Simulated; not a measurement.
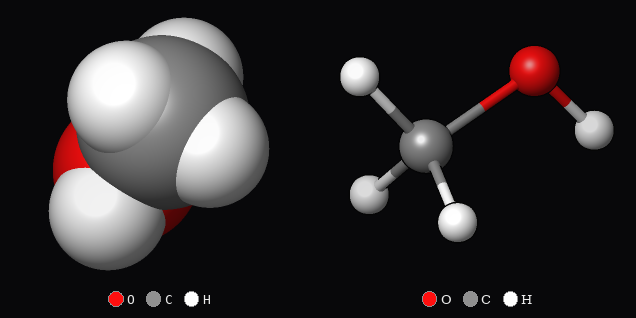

Two views of one molecule.

The computed structure is the end point of a PBE0-D4/def2-TZVP optimisation.

Description:

The molecule is CH₄O. This geometry has Cs symmetry. Coordination: 1 O bent; 1 C tetrahedral.

Time and hardware: the PBE0-D4/def2-TZVP relaxation behind this (6 atoms in its input) took 2.5 s of wall time on 4 threads of Arm Neoverse V1. The host was shared, so the time is rough. The program was a development build.
